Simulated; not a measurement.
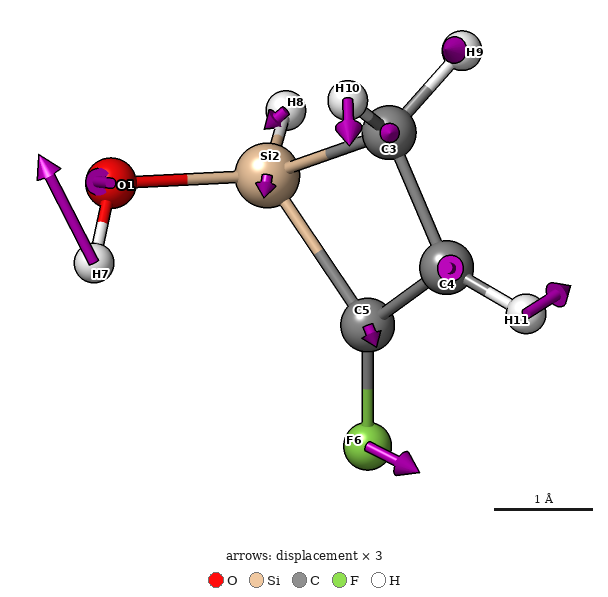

A relaxation of C₃H₅FOSi (coarse preliminary run). The starting structure is drawn; purple arrows show the displacements, 3 times their true length. The two geometries are superimposed by the best rigid fit.

Style: ball-and-stick. Shown at a tilt.

The start comes from a force field.

These are results of RKS PBE-D4/def2-SVP, not measurements. (force threshold 0.03 eV/Å; at most 200 steps)

> Atoms of which element are displaced furthest, and by how much?

Hydrogen: up to 0.42 Å, against 0.23 Å for fluorine.

> What did the optimiser do to the structure, and how much energy did it gain?

The largest move after the best rigid fit is that of H7, 0.42 Å. Largest moves by element: H 0.42 Å, F 0.23 Å, O 0.21 Å, C 0.14 Å, Si 0.08 Å. Near-neighbour distances that change, for instance: C4–C5 1.428 → 1.361 Å, Si2–C3 1.857 → 1.922 Å, C4–H11 1.058 → 1.106 Å, Si2–H8 1.451 → 1.498 Å. Bond angles that change, for instance: O1–Si2–H8 114.3° → 103.2°, C3–C4–H11 135.8° → 126.1°, C3–C4–C5 98.6° → 106.4°. Among other motions, torsion angles change about O1–Si2 by about 30°. The energy falls by 0.517 eV in 8 accepted moves (9 points after the start). The largest force component goes from 4.4 to 0.012 eV/Å. The line search rejected the trial step at point 8 of the run, counted from 0. The run took 15 s on 4 threads of Arm Neoverse V1 (shared host).
